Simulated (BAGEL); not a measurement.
# GeSiH3ClO (SMILES [SiH3][O][Ge][Cl]): HF/6-31G(d) (density fitting with cc-pvqz-jkfit, spherical functions)

Aim: the vertical singlet–triplet gap of GeSiH3ClO at HF/6-31G* (density fitting with cc-pvqz-jkfit, spherical functions), from 2 runs. 

The calculation is run with BAGEL 1.2.2.

1 further run of the same task is left out (set aside as unsound or not needed).

### Step 1. The system as given

GeSiH3ClO: 7 atoms, total charge 0, spin state singlet. SMILES: `[SiH3][O][Ge][Cl]`. The coordinates come from a PBE0-D4/def2-TZVP relaxation. This is one conformer, not always the lowest.

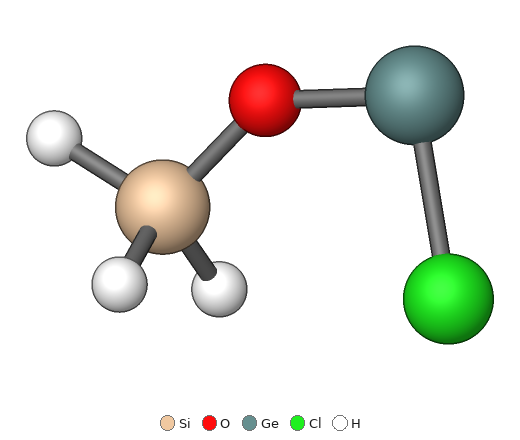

The structure, seen from a chosen angle (silicon light orange, oxygen red, germanium teal, chlorine green, hydrogen white).

### Step 2. A single-point energy at HF/6-31G(d) (density fitting with cc-pvqz-jkfit, spherical functions)

The input, input.json:

```json
{ "bagel": [

{
  "title": "molecule",
  "basis": "6-31gs.json",
  "df_basis": "cc-pvqz-jkfit",
  "angstrom": true,
  "geometry": [
    { "atom": "Si", "xyz": [       0.184400,       0.664200,      -0.614200 ] },
    { "atom": "O", "xyz": [       0.434500,      -0.959500,      -0.413800 ] },
    { "atom": "Ge", "xyz": [       0.076600,      -2.215900,       0.776900 ] },
    { "atom": "Cl", "xyz": [      -0.991800,      -0.995100,       2.277600 ] },
    { "atom": "H", "xyz": [       0.795900,       1.045400,      -1.911300 ] },
    { "atom": "H", "xyz": [      -1.268900,       0.965100,      -0.643300 ] },
    { "atom": "H", "xyz": [       0.830700,       1.427800,       0.482400 ] }
  ]
},

{
  "title": "hf"
},

{
  "title": "print",
  "file": "orbitals.molden",
  "orbitals": true
}

]}
```

The basis set 6-31G* is read from a file made from the Basis Set Exchange's data (not shown).

Run with:

```
BAGEL_NUM_THREADS=1 BAGEL input.json > input.out
```

Log:

```text
* using 1 threads per process

  ===============================================================
  ===============================================================

  *** Geometry ***

  { "atom" : "Si", "xyz" : [      0.348465,      1.255156,     -1.160670 ] },
  { "atom" : "O", "xyz" : [      0.821086,     -1.813192,     -0.781969 ] },
  { "atom" : "Ge", "xyz" : [      0.144753,     -4.187444,      1.468128 ] },
  { "atom" : "Cl", "xyz" : [     -1.874230,     -1.880466,      4.304040 ] },
  { "atom" : "H", "xyz" : [      1.504033,      1.975520,     -3.611834 ] },
  { "atom" : "H", "xyz" : [     -2.397873,      1.823775,     -1.215661 ] },
  { "atom" : "H", "xyz" : [      1.569795,      2.698151,      0.911604 ] },

  Number of auxiliary basis functions:      773

  Since a DF basis is specified, we compute 2- and 3-index integrals:
    o Being stored without compression. Storage requirement is 0.048 GB

  Number of basis functions:       88
  Number of electrons      :       74

    * METHOD: MOLECULE                             0.54

  *** RHF ***

  === Nuclear Repulsion ===
   416.5511977919

      * DIIS with orbital gradients will be used.

  === RHF iteration (6-31gs.json) ===
      0      -2899.96774867          0.01751262           0.17
      1      -2900.06355132          0.01532713           0.16
      2      -2900.18494546          0.00119563           0.15
      3      -2900.18691175          0.00038089           0.15
      4      -2900.18717564          0.00010549           0.15
      5      -2900.18720290          0.00003169           0.15
      6      -2900.18720510          0.00001293           0.15
      7      -2900.18720534          0.00000427           0.15
      8      -2900.18720536          0.00000168           0.18
      9      -2900.18720537          0.00000048           0.16
     10      -2900.18720537          0.00000017           0.15
     11      -2900.18720537          0.00000006           0.15
     12      -2900.18720537          0.00000003           0.15
     13      -2900.18720537          0.00000001           0.15
     14      -2900.18720537          0.00000001           0.15
    * SCF iteration converged.

    * Permanent dipole moment:
           (   -0.310704,     0.442741,     0.399680) a.u.

    * METHOD: HF                                   2.63

    * METHOD: PRINT                                0.01

  ===============================================================
```

It took 3.6 s on 1 thread of Intel Xeon 6975P-C (Granite Rapids), shared host; peak memory 0.21 GiB.

### Step 3. The triplet at the same level

The input, hf.json:

```json
{ "bagel" : [

{
  "title" : "molecule",
  "basis" : "6-31gs.json",
  "df_basis" : "cc-pvqz-jkfit",
  "angstrom" : true,
  "geometry" : [
    { "atom" : "Si", "xyz" : [    0.184400,    0.664200,   -0.614200 ] },
    { "atom" : "O", "xyz" : [    0.434500,   -0.959500,   -0.413800 ] },
    { "atom" : "Ge", "xyz" : [    0.076600,   -2.215900,    0.776900 ] },
    { "atom" : "Cl", "xyz" : [   -0.991800,   -0.995100,    2.277600 ] },
    { "atom" : "H", "xyz" : [    0.795900,    1.045400,   -1.911300 ] },
    { "atom" : "H", "xyz" : [   -1.268900,    0.965100,   -0.643300 ] },
    { "atom" : "H", "xyz" : [    0.830700,    1.427800,    0.482400 ] }
  ]
},
{
  "title" : "uhf",
  "nopen" : 2
},
{
  "title" : "print",
  "file" : "orbitals.molden",
  "orbitals" : true
}

]}
```

The basis set 6-31G* is read from a file made from the Basis Set Exchange's data (not shown).

Run with:

```
BAGEL_NUM_THREADS=1 BAGEL hf.json > hf.out
```

Log:

```text
* using 1 threads per process

  ===============================================================
  ===============================================================

  *** Geometry ***

  { "atom" : "Si", "xyz" : [      0.348465,      1.255156,     -1.160670 ] },
  { "atom" : "O", "xyz" : [      0.821086,     -1.813192,     -0.781969 ] },
  { "atom" : "Ge", "xyz" : [      0.144753,     -4.187444,      1.468128 ] },
  { "atom" : "Cl", "xyz" : [     -1.874230,     -1.880466,      4.304040 ] },
  { "atom" : "H", "xyz" : [      1.504033,      1.975520,     -3.611834 ] },
  { "atom" : "H", "xyz" : [     -2.397873,      1.823775,     -1.215661 ] },
  { "atom" : "H", "xyz" : [      1.569795,      2.698151,      0.911604 ] },

  Number of auxiliary basis functions:      773

  Since a DF basis is specified, we compute 2- and 3-index integrals:
    o Being stored without compression. Storage requirement is 0.048 GB

  Number of basis functions:       88
  Number of electrons      :       74

    * METHOD: MOLECULE                             0.53

  *** Open-shell HF ***

  === Nuclear Repulsion ===
   416.5511977919

      * DIIS with orbital gradients will be used.

  === UHF iteration (6-31gs.json) ===
      0      -2899.87698250          0.03281291           0.32
      1      -2899.98702977          0.02712169           0.30
      2      -2900.03641716          0.02006649           0.30
      3      -2900.09401627          0.00101205           0.30
      4      -2900.09504547          0.00038972           0.32
      5      -2900.09523491          0.00017403           0.30
      6      -2900.09530421          0.00006526           0.30
      7      -2900.09532499          0.00003058           0.30
      8      -2900.09533126          0.00001644           0.30
      9      -2900.09533269          0.00001021           0.31
     10      -2900.09533325          0.00000352           0.30
     11      -2900.09533330          0.00000145           0.30
     12      -2900.09533331          0.00000072           0.29
     13      -2900.09533331          0.00000039           0.29
     14      -2900.09533331          0.00000019           0.29
     15      -2900.09533332          0.00000009           0.29
     16      -2900.09533332          0.00000006           0.29
     17      -2900.09533332          0.00000005           0.29
     18      -2900.09533332          0.00000002           0.29
     19      -2900.09533332          0.00000001           0.30
    * SCF iteration converged.

    * S^2 (UHF) is 2.0085

    * Permanent dipole moment:
           (   -0.280502,     0.748816,     0.216505) a.u.

    * METHOD: UHF                                  6.26

    * METHOD: PRINT                                0.01

  ===============================================================
```

Run time: 7.2 s. Hardware: 1 thread of Intel Xeon 6975P-C (Granite Rapids), shared host; peak memory 0.21 GiB.

### Step 4. Summary of results

Level: HF/6-31G* (density fitting with cc-pvqz-jkfit, spherical functions).

| quantity | value |
| --- | --- |
| singlet: total energy | -2900.18721 Eh |
| singlet: dipole moment | 1.71 D |
| singlet: HOMO energy | -10.59 eV |
| singlet: LUMO energy | 0.44 eV |
| singlet: HOMO–LUMO gap | 11.03 eV |
| triplet: total energy | -2900.09533 Eh |
| triplet: dipole moment | 2.11 D |
| triplet: ⟨S²⟩ | 2.009 |
| vertical energy of the triplet above the singlet | 2.500 eV |

**Reading.** At this shape the triplet lies 2.50 eV (58 kcal/mol) above the singlet.
